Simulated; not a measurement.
# C2H6O2Si: what the fields show

```yaml
atoms:
  - { symbol: H, position_ang: [1.5354, -0.7169, -1.1773] }
  - { symbol: Si, position_ang: [0.9365, -1.6931, 1.2985] }
  - { symbol: C, position_ang: [0.2997, -0.3569, 0.1703] }
  - { symbol: O, position_ang: [-0.7619, 0.3529, 0.4383] }
  - { symbol: C, position_ang: [-1.3799, 1.1343, -0.5882] }
  - { symbol: O, position_ang: [0.7221, -0.2049, -1.0793] }
  - { symbol: H, position_ang: [0.9126, -0.9425, 2.5955] }
  - { symbol: H, position_ang: [2.3681, -1.5648, 0.8269] }
  - { symbol: H, position_ang: [-2.2269, 1.6169, -0.1079] }
  - { symbol: H, position_ang: [-1.7201, 0.4938, -1.4027] }
  - { symbol: H, position_ang: [-0.6858, 1.8811, -0.9740] }
```

The product side of a reaction path; geometry: PBE0-D4/def2-TZVP.

Level of theory: RKS PBE0-D4/def2-TZVPP.

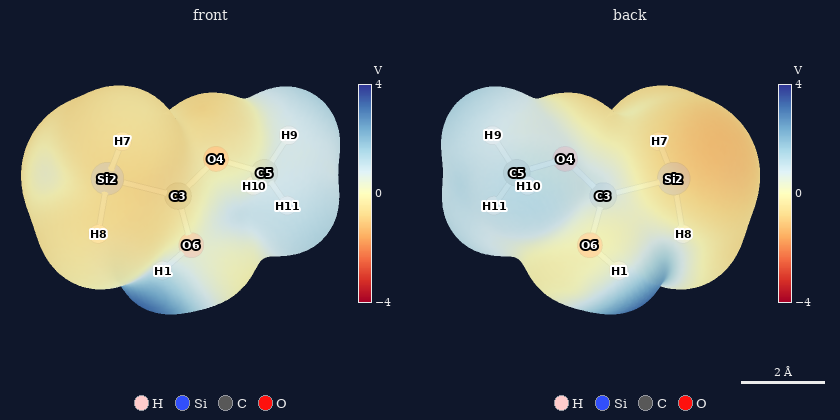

Figure 1. The electrostatic potential painted on the density surface at 0.002 e/bohr³, seen from the front and from behind; red is negative and blue positive.

Which sites attract a positive test charge, and which a negative one?

Answer. A positive charge is drawn to the negative regions and a negative charge to the positive ones. The most negative region (about −1.3 V) lies over H8, the most positive (about +3.1 V) over H1.

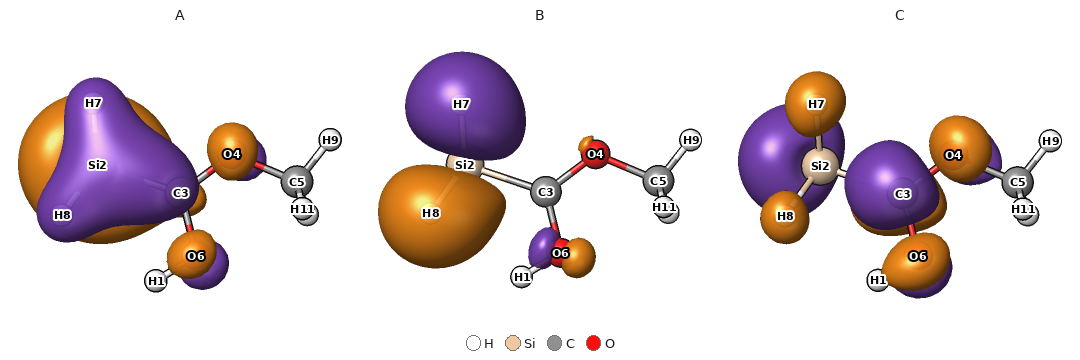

Figure 2. Three frontier orbitals at ±0.1 Å⁻³ᐟ² (orange and purple are the two phases), in no order.

Which picture is the HOMO−1, the HOMO and the LUMO?

Answer. B is the HOMO−1 (−8.87 eV). By Hirshfeld shares it lies mainly on Si2 (about 40 %), H7 (about 30 %) and H8 (about 25 %). A is the HOMO (−5.50 eV). By Hirshfeld shares it lies mainly on Si2 (about 65 %) and C3 (about 15 %). C is the LUMO (−1.17 eV). By Hirshfeld shares it lies mainly on C3 (about 35 %), Si2 (about 25 %), O4 (about 10 %) and O6 (about 10 %).

What is the HOMO–LUMO gap?

Answer. 4.33 eV between the orbital energies.

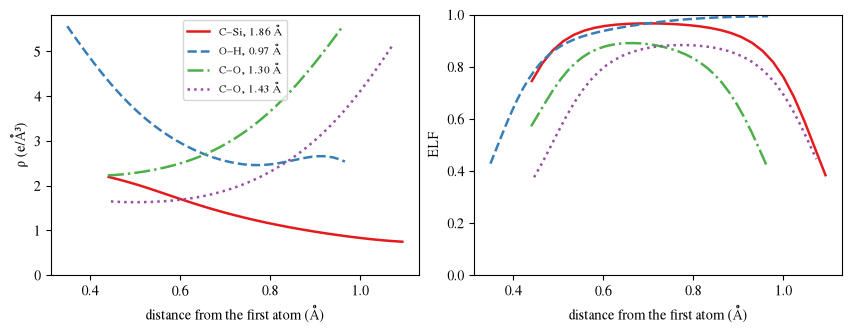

Figure 3. Electron density and electron localisation function along straight lines between neighbouring atoms. The curves leave out the atomic cores.

What can be read from the curves?

Answer. C–Si (1.86 Å): ρ is about 0.92 e/Å³ halfway; the ELF peaks at about 0.95 between the atoms: localised, covalent bonding.
O–H (0.97 Å): the density is about 3.9 e/Å³ at the midpoint; the ELF climbs to about 1 towards the hydrogen, as it does in any bond to H (an ordinary covalent bond to hydrogen).
C–O (1.30 Å): the density is about 2.7 e/Å³ at the midpoint; the ELF peaks at about 0.90 between the atoms: a short, strongly polar bond.
C–O (1.43 Å): ρ at the midpoint is about 1.9 e/Å³, with its minimum of 1.6 e/Å³ about 0.5 Å from C; the ELF peaks at about 0.90 between the atoms, as expected for a polar covalent bond.

The PBE0-D4/def2-TZVPP run behind this (11 atoms in its input) took 2 s on 4 threads of Arm Neoverse V2. Command: `dft run in.yaml --threads 4 --pin off --events-out ev --progress --plain --max-ram 9574MiB`. The host was shared, so the time is rough. The program was a development build.
